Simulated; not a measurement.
## Single-point calculation, with input and output: GaP

- system: GaP (4 atoms in the cell)
- method: DFT, PBE, plane waves, PAW

The structure was built on a prototype by a generator. The geometry comes from this level: r2SCAN. It belongs to a series of runs on one base structure; here: scf.n_extra_bands = 0.

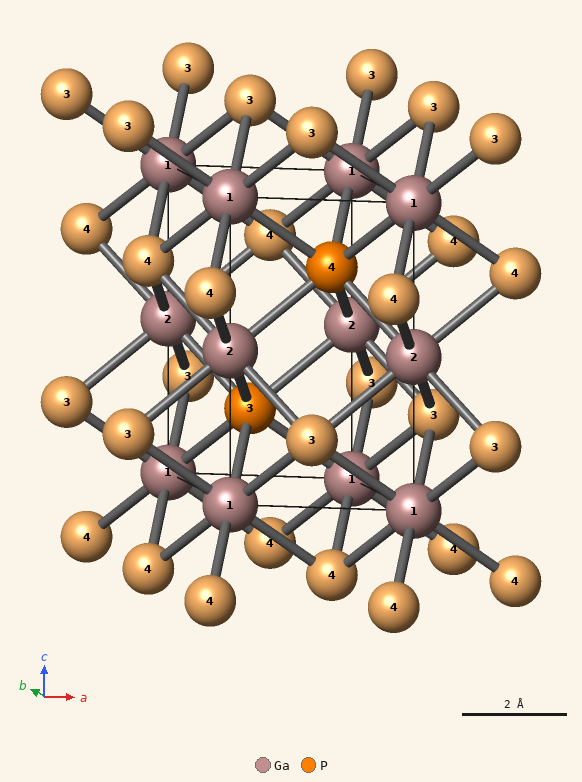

The structure (ball-and-stick view of the cell of the calculation, seen slightly off an axis; neighbours outside the cell are drawn fainter; atoms are numbered from 1 in the order of the input). An atom can appear more than once, as a periodic image.

### Input file
```yaml
crystal:
  lattice:
    - [3.5965004571, 0.0, 0.0]
    - [-1.7982502286, 3.1146607606, 0.0]
    - [0.0, 0.0, 6.0305309388]
  atoms:
    - { symbol: Ga, position: [0.0, 0.0, 0.0] }
    - { symbol: Ga, position: [0.0, 0.0, 0.5] }
    - { symbol: P, position: [0.3333333333, 0.6666666667, 0.25] }
    - { symbol: P, position: [0.6666666667, 0.3333333333, 0.75] }
kpoints:
  mp_grid: { grid: [6, 6, 4] }
hamiltonian:
  xc: pbe
scf:
  occupations: { method: fermi_dirac, width: 0.02 }
  n_extra_bands: 0
output:
  forces: true
  stress: true
  eigenvalues: true
```

Run on 4 threads of Arm Neoverse N1, 60 GiB of memory available, shared host.

Launched with:
```bash
dft run input.yaml --threads 4 --pin off --max-ram 3686MiB --backend cpu --events-out ev --progress --plain --runs-dir out
```

### The program's output
```
Error: inconsistent input (scf.n_extra_bands, scf.occupations.method): n_bands = 18 leaves no empty band above the 18 bands per channel that the deck's 36 electrons occupy, and the occupations search for the Fermi level (a smearing at a finite width, or tetrahedra): a level found among occupied bands alone can fill a metal as an insulator; raise scf.n_extra_bands until at least 19 bands are solved (omitted, it auto-derives to 22) (see scf.n_extra_bands in the input reference)
```

### What the run reported

```csv
quantity,value
outcome,refused by the program
space group (tolerance 0.01 Å),P6₃/mmc (194)
```

### What went wrong

Settings chosen away from the usual ones: scf.n_extra_bands = 0. The program refused the input: “inconsistent input (scf.n_extra_bands, scf.occupations.method): n_bands = 18 leaves no empty band above the 18 bands per channel that the deck's 36 electrons occupy, and the occupations search for the Fermi level (a smearing at a finite width, or tetrahedra): a level found among occupied bands alone can fill a metal as an insulator …”

Timing: the run behind this (4 atoms in its input) lasted 0.07 s of wall time on 4 threads of Arm Neoverse N1. The machine was shared, and the program was a development build.
